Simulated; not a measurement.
# TlV3: a trial structure relaxed

Aim: relax TlV3 from this start, Ni3Sn (D0_19) type (P6_3/mmc, No. 194), and see where it ends.

Computed with an electronic-structure code (DFT PBE, scalar-relativistic, plane waves, PAW, unless a step's input says otherwise).

## (1) The system as given

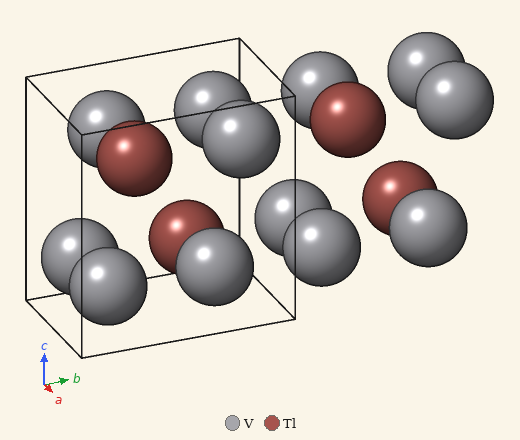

The starting structure, seen slightly off an axis (vanadium grey, thallium brown). 1×2×1 cells are drawn.

Structure file:

```
CELL_PARAMETERS angstrom
5.82692 0.00000 0.00000
-2.91346 5.04626 0.00000
0.00000 0.00000 4.67700
ATOMIC_POSITIONS crystal
V 0.83300 0.66600 0.25000
V 0.16700 0.83300 0.75000
V 0.33400 0.16700 0.25000
V 0.16700 0.33400 0.75000
V 0.83300 0.16700 0.25000
V 0.66600 0.83300 0.75000
Tl 0.33333 0.66667 0.25000
Tl 0.66667 0.33333 0.75000
```

## (2) Probe: one point at the start

Input file input.yaml:

```yaml
crystal:
  lattice:
    - [5.826915176, 0.0, 0.0]
    - [-2.913457588, 5.0462565681, 0.0]
    - [0.0, 0.0, 4.676998477]
  atoms:
    - { symbol: V, position: [0.833, 0.666, 0.25], spin: 2.0 }
    - { symbol: V, position: [0.167, 0.833, 0.75], spin: 2.0 }
    - { symbol: V, position: [0.334, 0.167, 0.25], spin: 2.0 }
    - { symbol: V, position: [0.167, 0.334, 0.75], spin: 2.0 }
    - { symbol: V, position: [0.833, 0.167, 0.25], spin: 2.0 }
    - { symbol: V, position: [0.666, 0.833, 0.75], spin: 2.0 }
    - { symbol: Tl, position: [0.3333333333, 0.6666666667, 0.25] }
    - { symbol: Tl, position: [0.6666666667, 0.3333333333, 0.75] }
basis:
  ecutwfc: 420
kpoints:
  mp_grid: { grid: [6, 6, 4] }
hamiltonian:
  xc: pbe
scf:
  occupations: { method: gaussian, width: 0.1 }
  lower_state_search: "off"
output:
  forces: true
  stress: true
  eigenvalues: true
  populations: true
magnetization:
  spin_polarized: true
```

Launch:

```
$ dft run input.yaml --threads 1 --pin off --max-ram 2560MiB --backend cpu --events-out ev --progress --plain --runs-dir out
```

The log of the run, shortened:

```text
Warning: RAYON_NUM_THREADS=1 ignored (pool sized by the plan → 1); use --threads N
[...]
Pseudopotentials: kind: paw
Pseudopotential: V, paw, valence charge 13, recommended cutoff 420 eV (normal), V.paw
Pseudopotential: Tl, paw, valence charge 13, recommended cutoff 420 eV (normal), Tl.paw
Functional definition: PBE
[...]
Crystal: 8 atoms, lattice volume = 137.523 Å³
Basis set: ecut = 420 eV, 2691 PW (Γ), exchange–correlation on 80×80×64 points (8 copies of the dense FFT grid, shifted against one another)
Bands: 70, of which v1, the nominal top of the filled ones, is band 52 counted from 1 (51 counted from 0)
Symmetry: 24 space group operations
Space group: P63/mmc (ITA 194), of the structure as read, at distance tolerance 5.2e-5 Å
Magnetic group: BNS 194.263 (UNI 1493), of the structure as read, at distance tolerance 5.2e-5 Å
k-points: 21 of 144
[...]
Starting moments: Σ|m| = 12 μB on 6 of 8 sites
[...]
SCF iter   1: F=—  HF=-40358.783072 eV  |F-HF|=—  |Δ(HF+E_count)|=         —  Δρ=7.88e-2 (↑7.88e-2 ↓5.48e-2)  dr2=4.78e0  dr2_m=5.00e0  M=7.070 μB ∫|m|=7.239 μB  β_m=0.30  ethr=3.10e-3  ⟨swp⟩=5.9  Hψ=9374  notcnv=0
[...]
spin=Collinear: Kerker preconditioning applied to the charge; magnetization (m = ρ↑ − ρ↓) channel mixes plain (no charge-response kernel on spin).
[...]
SCF converged after 16 iterations
Magnetization: 4.0412 μB (54.0206 up, 49.9794 down)
Absolute magnetization: 4.0687 μB (∫|ρ↑−ρ↓|, with the PAW one-centre terms)
Spin contamination: 0.0220 ħ² per cell (⟨S²⟩ above its minimum at these occupations)
[...]
Free energy (F): -40359.021195 eV
[...]
E sigma→0 (E₀):  -40358.999176 eV
Entropy (-TS):   -0.044039 eV (-5.505 meV/atom)
Fermi energy:    14.335807 eV
[...]
--- Forces (eV/Å), atoms counted from 1 ---
  atom   1  V      0.00000000     1.07873307     0.00000000
  atom   2  V     -0.93421024     0.53936654     0.00000000
  atom   3  V     -0.93421024    -0.53936654     0.00000000
  atom   4  V      0.00000000    -1.07873307     0.00000000
  atom   5  V      0.93421024    -0.53936654     0.00000000
  atom   6  V      0.93421024     0.53936654     0.00000000
  atom   7  Tl     0.00000000     0.00000000     0.00000000
  atom   8  Tl     0.00000000    -0.00000000     0.00000000
[...]
--- Stress (GPa, compression-positive) ---
      -11.128044      -0.000000       0.000000
        0.000000     -11.128044       0.000000
        0.000000       0.000000      -8.528160
  P = ⅓ Tr σ = -10.2614 GPa (-102.614 kbar)
--- Band table (eV; the first three rows and the last of 42) ---
[...]
--- Löwdin populations: 8 sites ---
  site symbol       q [e]    m [muB]
     0      V     12.5098     0.6579
     1      V     12.5098     0.6579
     2      V     12.5098     0.6579
     3      V     12.5098     0.6579
     4      V     12.5098     0.6579
     5      V     12.5098     0.6579
     6     Tl     14.1362     0.0157
     7     Tl     14.1362     0.0157
  spilling = 0.006433 (of n_electrons = 104.000000)
```

It took 45 s on 1 thread of Intel Xeon Platinum 8488C (Sapphire Rapids), shared host; peak memory 0.67 GiB.

Per atom:

```tsv
atom	moment in the atom's sphere (μB)	Löwdin electrons
V1	0.59	12.51
V2	0.59	12.51
V3	0.59	12.51
V4	0.59	12.51
V5	0.59	12.51
V6	0.59	12.51
Tl7	0.00	14.14
Tl8	0.00	14.14
```

The Löwdin counts miss 0.67 of the 104 electrons, which the atomic orbitals do not span, so they are no charges.

From the probe: pressure -10.3 GPa, largest force 1.08 eV/Å, gap on this mesh none (metal). Stress or forces are large, so a loose relaxation on a coarse mesh comes first.

## (3) Coarse relaxation

Input file input.yaml:

```yaml
crystal:
  lattice:
    - [5.826915176, 0.0, 0.0]
    - [-2.913457588, 5.0462565681, 0.0]
    - [0.0, 0.0, 4.676998477]
  atoms:
    - { symbol: V, position: [0.833, 0.666, 0.25], spin: 0.65 }
    - { symbol: V, position: [0.167, 0.833, 0.75], spin: 0.65 }
    - { symbol: V, position: [0.334, 0.167, 0.25], spin: 0.65 }
    - { symbol: V, position: [0.167, 0.334, 0.75], spin: 0.65 }
    - { symbol: V, position: [0.833, 0.167, 0.25], spin: 0.65 }
    - { symbol: V, position: [0.666, 0.833, 0.75], spin: 0.65 }
    - { symbol: Tl, position: [0.3333333333, 0.6666666667, 0.25] }
    - { symbol: Tl, position: [0.6666666667, 0.3333333333, 0.75] }
basis:
  ecutwfc: 420
kpoints:
  mp_grid: { grid: [3, 3, 4] }
hamiltonian:
  xc: pbe
scf:
  occupations: { method: gaussian, width: 0.1 }
  lower_state_search: "off"
output:
  forces: true
  stress: true
  eigenvalues: true
  populations: true
magnetization:
  spin_polarized: true
relax:
  adjacent_minimum: "off"
  f_tol: 0.04
  max_steps: 70
  cell: { stress_tol: 0.4 }
```

Launch:

```
$ dft run input.yaml --threads 1 --pin off --max-ram 2560MiB --backend cpu --events-out ev --progress --plain --runs-dir out
```

The log of the run:

```text
Warning: RAYON_NUM_THREADS=1 ignored (pool sized by the plan → 1); use --threads N
Engine: dft, x86_64-unknown-linux-gnu
[... 4 set-up lines as earlier in the session ...]
  parameter kappa = 0.804
  parameter beta = 0.06672455060314922
  exchange = pbe_x(kappa = kappa, mu = beta*pi^2/3)
  correlation = pbe_c(beta = beta)
Crystal: 8 atoms, lattice volume = 137.523 Å³
Basis set: ecut = 420 eV, 2691 PW (Γ), exchange–correlation on 80×80×64 points (8 copies of the dense FFT grid, shifted against one another)
Bands: 65, of which v1, the nominal top of the filled ones, is band 52 counted from 1 (51 counted from 0)
[... 2 set-up lines as earlier in the session ...]
Magnetic group: BNS 194.263 (UNI 1493), of the structure as read, at distance tolerance 5.2e-5 Å
k-points: 9 of 36
Non-local potential: V, projectors of the file, l = 0: 3, l = 1: 2, l = 2: 3, l = 3: 1
Non-local potential: Tl, projectors of the file, l = 0: 2, l = 1: 2, l = 2: 2, l = 3: 1
PAW form: soft (Blöchl's): semilocal exchange-correlation on the pseudo side does not see the compensation charge
PAW one-centre angular grid: V, 590 points (default); XC on 64 Gauss nodes
PAW one-centre angular grid: Tl, 590 points (default); XC on 64 Gauss nodes
Initial density: superposition of atomic densities (chi_scale 0.1, normalization cell)
Starting moments: Σ|m| = 3.9 μB on 6 of 8 sites
Initial wavefunctions: pseudopotential atomic-orbital guess
Functional: x = pbe(κ = 0.804, μ = 0.2195149727645171), c = pbe(β = 0.06672455060314922)
SCF iter   1: F=—  HF=-40360.651183 eV  |F-HF|=—  |Δ(HF+E_count)|=         —  Δρ=3.77e-2 (↑3.77e-2 ↓2.20e-2)  dr2=5.48e0  dr2_m=2.22e-1  M=3.413 μB ∫|m|=3.430 μB  β_m=0.30  ethr=3.10e-3  ⟨swp⟩=4.9  Hψ=3640  notcnv=0
preconditioner: auto → Kerker (q_TF=auto, 2.604 Å⁻¹)  [metal: Δε(μ)=0.009 eV  Ē_g=6.016 eV  σ=0.100 eV  W_gap=0.05  n_scr=44 (ndim 8)  ℏωp=23.7 eV  f_vac=0.000  D(μ)=13.09/eV (n_scr^D=150)]
spin=Collinear: Kerker preconditioning applied to the charge; magnetization (m = ρ↑ − ρ↓) channel mixes plain (no charge-response kernel on spin).
SCF iter   2: F=—  HF=-40359.718942 eV  |F-HF|=—  |Δ(HF+E_count)|=   9.32e-1  Δρ=2.31e-2 (↑2.31e-2 ↓1.59e-2)  dr2=2.70e0  dr2_m=9.54e-2  M=3.535 μB ∫|m|=3.548 μB  β_m=0.30  ethr=3.10e-3  ⟨swp⟩=3.0  Hψ=2029  notcnv=0  defer=59
SCF iter   3: F=—  HF=-40359.083427 eV  |F-HF|=—  |Δ(HF+E_count)|=   6.36e-1  Δρ=1.07e-2 (↑8.38e-3 ↓1.07e-2)  dr2=5.53e-1  dr2_m=3.62e-2  M=3.612 μB ∫|m|=3.626 μB  β_m=0.30  ethr=2.60e-3  ⟨swp⟩=2.0  Hψ=1790  notcnv=0  defer=59
SCF iter   4: F=—  HF=-40358.998199 eV  |F-HF|=—  |Δ(HF+E_count)|=   8.52e-2  Δρ=6.21e-3 (↑6.21e-3 ↓4.46e-3)  dr2=4.39e-2  dr2_m=2.43e-2  M=3.596 μB ∫|m|=3.614 μB  β_m=0.30  ethr=5.32e-4  ⟨swp⟩=2.0  Hψ=2016  notcnv=0  defer=56
SCF iter   5: F=—  HF=-40358.997972 eV  |F-HF|=—  |Δ(HF+E_count)|=   2.26e-4  Δρ=3.85e-3 (↑3.85e-3 ↓3.60e-3)  dr2=1.78e-2  dr2_m=1.26e-2  M=3.627 μB ∫|m|=3.646 μB  β_m=1.00  ethr=4.22e-5  ⟨swp⟩=2.2  Hψ=1529  notcnv=0  defer=56
SCF iter   6: F=—  HF=-40359.005273 eV  |F-HF|=—  |Δ(HF+E_count)|=   7.30e-3  Δρ=1.34e-3 (↑1.05e-3 ↓1.34e-3)  dr2=7.88e-4  dr2_m=1.43e-3  M=3.748 μB ∫|m|=3.772 μB  β_m=1.00  ethr=1.71e-5  ⟨swp⟩=2.1  Hψ=1792  notcnv=0  defer=56
SCF iter   7: F=—  HF=-40359.007865 eV  |F-HF|=—  |Δ(HF+E_count)|=   2.59e-3  Δρ=8.36e-4 (↑6.09e-4 ↓8.36e-4)  dr2=3.77e-4  dr2_m=5.06e-4  M=3.823 μB ∫|m|=3.848 μB  β_m=1.00  ethr=7.57e-7  ⟨swp⟩=2.2  Hψ=2066  notcnv=0  defer=56
SCF iter   8: F=—  HF=-40359.009234 eV  |F-HF|=—  |Δ(HF+E_count)|=   1.37e-3  Δρ=3.92e-4 (↑3.92e-4 ↓3.51e-4)  dr2=3.03e-5  dr2_m=1.60e-4  M=3.864 μB ∫|m|=3.889 μB  β_m=1.00  ethr=3.63e-7  ⟨swp⟩=2.3  Hψ=2052  notcnv=0  defer=56
SCF iter   9: F=—  HF=-40359.010115 eV  |F-HF|=—  |Δ(HF+E_count)|=   8.80e-4  Δρ=2.48e-4 (↑2.48e-4 ↓2.38e-4)  dr2=2.21e-5  dr2_m=6.95e-5  M=3.890 μB ∫|m|=3.916 μB  β_m=0.30  ethr=2.91e-8  ⟨swp⟩=2.2  Hψ=2122  notcnv=0  defer=56
Mixer restart at iter 9: flushing history
spin-set hold released at iteration 9 (site moments contracting): the magnetisation degrees of freedom join the quasi-Newton model from the next iteration; the mixer history was flushed
SCF iter  10: F=—  HF=-40359.010808 eV  |F-HF|=—  |Δ(HF+E_count)|=   6.93e-4  Δρ=2.75e-4 (↑2.75e-4 ↓2.61e-4)  dr2=1.71e-5  dr2_m=8.70e-5  M=3.900 μB ∫|m|=3.925 μB  β_m=0.62  ethr=2.12e-8  ⟨swp⟩=2.0  Hψ=1457  notcnv=0  defer=56
SCF iter  11: F=—  HF=-40359.011757 eV  |F-HF|=—  |Δ(HF+E_count)|=   9.49e-4  Δρ=2.60e-4 (↑2.60e-4 ↓2.49e-4)  dr2=5.15e-6  dr2_m=8.08e-5  M=3.943 μB ∫|m|=3.969 μB  β_m=0.82  ethr=1.65e-8  ⟨swp⟩=3.0  Hψ=2215  notcnv=0  defer=56
SCF iter  12: F=—  HF=-40359.011850 eV  |F-HF|=—  |Δ(HF+E_count)|=   9.32e-5  Δρ=7.09e-5 (↑7.03e-5 ↓7.09e-5)  dr2=4.40e-7  dr2_m=6.04e-6  M=3.990 μB ∫|m|=4.017 μB  β_m=0.91  ethr=4.95e-9  ⟨swp⟩=3.0  Hψ=2290  notcnv=0  defer=56
SCF iter  13: F=—  HF=-40359.011856 eV  |F-HF|=—  |Δ(HF+E_count)|=   6.19e-6  Δρ=3.29e-5 (↑3.29e-5 ↓2.19e-5)  dr2=2.48e-7  dr2_m=9.03e-7  M=4.001 μB ∫|m|=4.027 μB  β_m=0.96  ethr=9.62e-11  ⟨swp⟩=9.2  Hψ=4657  notcnv=0
SCF iter  14: F=—  HF=-40359.011858 eV  |F-HF|=—  |Δ(HF+E_count)|=   1.91e-6  Δρ=1.29e-5 (↑1.29e-5 ↓1.08e-5)  dr2=5.09e-7  dr2_m=3.31e-8  M=4.003 μB ∫|m|=4.030 μB  β_m=0.81  ethr=2.39e-10  ⟨swp⟩=2.7  Hψ=2136  notcnv=0
iter 15 did not close the SCF: its close was put off for a magnetic moment that had not settled (scf_convergence_deferred on its scf_iter line)
SCF iter  15: F=-40359.011858 eV  HF=-40359.011858 eV  |F-HF|=1.73e-8  |Δ(HF+E_count)|=   6.42e-8  Δρ=5.28e-6 (↑5.28e-6 ↓2.96e-6)  dr2=4.18e-8  dr2_m=1.42e-8  M=4.003 μB ∫|m|=4.029 μB  β_m=0.91  ethr=9.62e-11  ⟨swp⟩=3.2  Hψ=4531  notcnv=0
SCF iter  16: F=-40359.011858 eV  HF=-40359.011858 eV  |F-HF|=8.51e-10  |Δ(HF+E_count)|=   2.49e-8  Δρ=9.80e-7 (↑9.80e-7 ↓7.70e-7)  dr2=7.70e-10  dr2_m=7.55e-10  M=4.003 μB ∫|m|=4.030 μB  ethr=4.02e-11  ⟨swp⟩=1.7  Hψ=3305  notcnv=0
SCF 1 converged in 16 iterations: F = -40359.011858 eV  dr2 = 7.70e-10
relax step   1: F+E_penalty+E_count = -40359.01185800 eV  Δ(F+E_penalty+E_count) = +0.000e0 eV  max|allowed force component| = 1.064e0 eV/Å  Δτ_max = 0.0000 Å  P = -10.251 GPa  Ω = 137.523 Å³  (16 SCF iters, dr2 threshold 1.00e-7 eV, accepted)
[... 26 lines left out ...]
relax step   2: F+E_penalty+E_count = -40359.99501170 eV  Δ(F+E_penalty+E_count) = -9.832e-1 eV  max|allowed force component| = 5.403e-1 eV/Å  Δτ_max = 0.1240 Å  P = +7.246 GPa  Ω = 120.709 Å³  energy of the carried Pulay correction = +7.084e-3 eV  (14 SCF iters, dr2 threshold 8.00e-7 eV, accepted)
[... 20 lines left out ...]
relax step   3: F+E_penalty+E_count = -40360.30317627 eV  Δ(F+E_penalty+E_count) = -3.082e-1 eV  max|allowed force component| = 2.111e-1 eV/Å  Δτ_max = 0.0834 Å  P = +3.901 GPa  Ω = 125.180 Å³  energy of the carried Pulay correction = +5.112e-3 eV  (10 SCF iters, dr2 threshold 8.00e-7 eV, accepted)
[... 19 lines left out ...]
relax step   4: F+E_penalty+E_count = -40360.34244939 eV  Δ(F+E_penalty+E_count) = -3.927e-2 eV  max|allowed force component| = 2.287e-2 eV/Å  Δτ_max = 0.0026 Å  P = +0.141 GPa  Ω = 128.230 Å³  energy of the carried Pulay correction = +3.804e-3 eV  (9 SCF iters, dr2 threshold 8.00e-7 eV, accepted)
[... 13 lines left out ...]
relax step   5: F+E_penalty+E_count = -40360.34605247 eV  Δ(F+E_penalty+E_count) = -3.603e-3 eV  max|allowed force component| = 4.301e-3 eV/Å  Δτ_max = 0.0003 Å  P = +0.014 GPa  Ω = 128.376 Å³  energy of the carried Pulay correction = +3.742e-3 eV  (6 SCF iters, dr2 threshold 8.00e-7 eV, accepted)
[... 11 lines left out ...]
relax step   6: F+E_penalty+E_count = -40360.34202017 eV  Δ(F+E_penalty+E_count) = +4.032e-3 eV  max|allowed force component| = 4.769e-3 eV/Å  Δτ_max = 0.0000 Å  P = +0.022 GPa  Ω = 128.376 Å³  stress off target by 1.51e-1 GPa  SCF on the basis re-selected at this cell (its energy is not comparable with the rows above)  (5 SCF iters)
basis re-selected at this cell: Δ(F+E_penalty+E_count) = +4.032e-3 eV, ΔP = +0.008 GPa vs the last step (what re-selecting the basis moved, of the pressure what is left beyond the Pulay correction that the steps carried, after the strain that the cell walked since its last selection, with what the two solves' SCF thresholds leave and, on support functions, any second-order correction that the steps lacked; it is no measure of the basis error at this ecutwfc). This SCF's stress stands 1.51e-1 GPa from its target on what of the cell is left free (relax.cell.stress_tol is 4.00e-1 GPa) and its largest allowed force component is 4.77e-3 eV/Å (relax.f_tol is 4.00e-2 eV/Å): within both
SCF converged after 5 iterations
Magnetization: -0.0000 μB (52.0000 up, 52.0000 down)
Absolute magnetization: 0.0000 μB (∫|ρ↑−ρ↓|, with the PAW one-centre terms)
Spin contamination: 0.0000 ħ² per cell (⟨S²⟩ above its minimum at these occupations)
Per-site moments (μB) at R_I (Å): [(-8.347720132090473e-7, 1.042463066013383), (-8.347720133012955e-7, 1.0424630660133833), (-8.347720129645661e-7, 1.042463066013383), (-8.347720130251431e-7, 1.0424630660133831), (-8.347720131631696e-7, 1.042463066013383), (-8.347720131414423e-7, 1.0424630660133831), (5.103309601176022e-8, 1.1874665344755315), (5.1033095923372524e-8, 1.1874665344755317)]
Free energy (F): -40360.342020 eV
Harris-Foulkes:  -40360.342020 eV  (|F-HF|=8.08e-10)
Internal energy: -40360.306323 eV  (E = F + TS)
E sigma→0 (E₀):  -40360.324172 eV
Entropy (-TS):   -0.035697 eV (-4.462 meV/atom)
Fermi energy:    15.404386 eV
--- Per-component energies (eV) ---
  E_band       = -827.826637
  E_kinetic    = 2690.098293
  E_local      = -7558.846312  (includes V_loc(G=0)·N_el)
  E_nonlocal   = 365.219498
  E_hartree    = 3348.811345
  E_xc         = -1241.387723
  E_vxc        = -1274.145947  (∫ρ·V_xc dr)
  E_paw        = -27014.745113  (= ΣΔE_a)
  E_vpaw       = -1747.772906  (= ΣTr[D̂ρ^β])
  E_aug_tail   = 0.001685  (compensation charges beyond the density's cutoff)
  E_ewald      = -10949.457995
  E_smearing   = -0.035697  (= −TS)
  E_closure    = -0.000000  (closes the sum)
  Σ components = -40360.342020   (vs F -40360.342020, Δ=0.00e0)
--- Forces (eV/Å), atoms counted from 1 ---
  atom   1  V      0.00000000    -0.00476879    -0.00000000
  atom   2  V      0.00412989    -0.00238440    -0.00000000
  atom   3  V      0.00412989     0.00238440    -0.00000000
  atom   4  V     -0.00000000     0.00476879     0.00000000
  atom   5  V     -0.00412989     0.00238440     0.00000000
  atom   6  V     -0.00412989    -0.00238440     0.00000000
  atom   7  Tl     0.00000000    -0.00000000     0.00000000
  atom   8  Tl     0.00000000     0.00000000    -0.00000000
  max |Σ_I F_I| component: 4.22e-17 eV/Å
--- Stress (GPa, compression-positive) ---
        0.108957       0.000000       0.000000
        0.000000       0.108957      -0.000000
        0.000000      -0.000000      -0.150833
  P = ⅓ Tr σ = 0.0224 GPa (0.224 kbar)
--- Band table (eV; the first three rows and the last of 18) ---
  k-point 0 ↑: bands = ["-48.5361", "-48.4171", "-48.4171", "-48.4168", "-48.3587", "-48.3587", "-22.6594", "-22.6419", "-22.5227", "-22.4602", "-22.4602", "-22.4172", "-22.4172", "-22.4100", "-22.4100", "-22.2495", "-22.1084", "-22.1084", "-22.0757", "-22.0441", "-22.0441", "-22.0377", "-22.0377", "-22.0190", "3.9105", "3.9552", "3.9552", "3.9689", "3.9689", "3.9977", "3.9977", "4.0312", "4.1559", "4.1559", "6.1052", "8.8462", "12.5782", "12.8231", "13.0562", "13.0562", "13.1950", "13.1950", "13.6512", "14.0654", "14.0654", "14.3779", "14.6277", "14.6277", "14.8663", "15.3038", "15.3045", "15.5373", "15.5373", "15.6174", "15.6174", "16.9059", "16.9059", "17.0912", "17.0912", "17.2478", "17.2478", "17.4739", "17.4739", "17.5180", "17.5392"]
[... 3 lines left out ...]
--- Relaxed structure (5 steps of the walk, 5 accepted, 1 SCFs on fresh bases) ---
  F+E_penalty+E_count = -40360.34202017 eV   max|allowed force component| = 4.769e-3 eV/Å   (the final SCF, on the basis selected at the relaxed cell)
  cell:  # Å, volume = 128.3765 Å³
    - [5.743643659994723, -1.1535018553122179e-33, -5.797705660208007e-34]
    - [-2.8718218299973617, 4.974141319840861, 8.547433263684587e-34]
    - [-4.653553333779001e-34, 5.235247500501375e-34, 4.493448441799574]
  atoms:
    - { symbol: V, position: [0.8533344952010367, 0.7066689904020735, 0.25] }
    - { symbol: V, position: [0.14666550479896345, 0.8533344952010368, 0.75] }
    - { symbol: V, position: [0.29333100959792663, 0.14666550479896337, 0.25] }
    - { symbol: V, position: [0.14666550479896337, 0.29333100959792674, 0.75] }
    - { symbol: V, position: [0.8533344952010365, 0.14666550479896337, 0.25] }
    - { symbol: V, position: [0.7066689904020735, 0.8533344952010368, 0.75] }
    - { symbol: Tl, position: [0.3333333333333334, 0.666666666666667, 0.25] }
    - { symbol: Tl, position: [0.6666666666666667, 0.33333333333333337, 0.75] }
--- Löwdin populations: 8 sites ---
  site symbol       q [e]    m [muB]
     0      V     12.5524    -0.0000
     1      V     12.5524    -0.0000
     2      V     12.5524    -0.0000
     3      V     12.5524    -0.0000
     4      V     12.5524    -0.0000
     5      V     12.5524    -0.0000
     6     Tl     14.0515     0.0000
     7     Tl     14.0515     0.0000
  spilling = 0.005604 (of n_electrons = 104.000000)
```

Wall time 96 s (1 thread of Intel Xeon Platinum 8488C (Sapphire Rapids), shared host); peak memory 0.55 GiB.

Relaxation path:

```
step  E - E(step 1) (eV/cell)  largest force component (eV/Å)  pressure (GPa)  volume (Å³)
   1                   0.0000                          1.0642          -10.25       137.52
   2                  -0.9832                          0.5403            7.25       120.71
   3                  -1.2913                          0.2111            3.90       125.18
   4                  -1.3306                          0.0229            0.14       128.23
   5                  -1.3342                          0.0043            0.01       128.38
   6                  -1.3302                          0.0048            0.02       128.38
```

Step 1 is the start. Step 6 repeats the geometry before it on a plane-wave basis chosen anew for that cell, so its energy need not be comparable with the rows above.

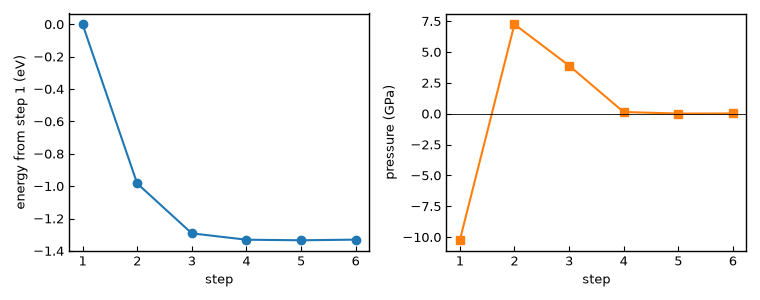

Energy and pressure along the relaxation.

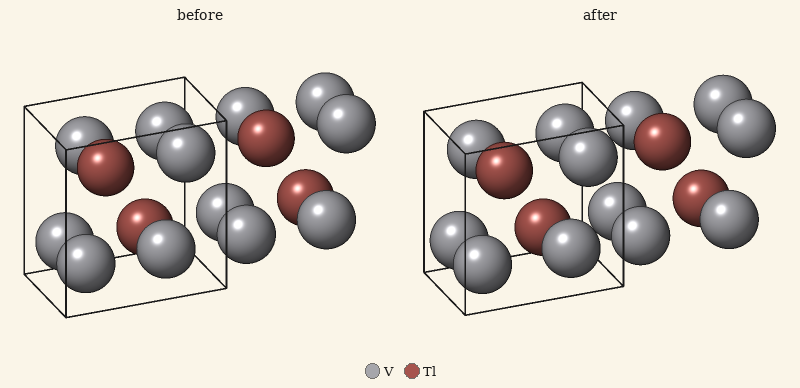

Before and after, at one scale.

|  | before | after | change |
| --- | --- | --- | --- |
| a (Å) | 5.827 | 5.744 | -1.4 % |
| b (Å) | 5.827 | 5.744 | -1.4 % |
| c (Å) | 4.677 | 4.493 | -3.9 % |
| volume (Å³/atom) | 17.19 | 16.05 | -6.7 % |
| shortest distance (Å) | 2.879 | 2.527 | -12.2 % |
| space group (0.01 Å) | P6_3/mmc | P6_3/mmc | same |

Forces and stress were held to the start's 24 operations: a distortion of lower symmetry was not tested.

By site:

```tsv
atom	Löwdin electrons
V1	12.55
V2	12.55
V3	12.55
V4	12.55
V5	12.55
V6	12.55
Tl7	14.05
Tl8	14.05
```

The Löwdin counts miss 0.58 of the 104 electrons, which the atomic orbitals do not span, so they are no charges.

(Part 1 of 2 ends here.)
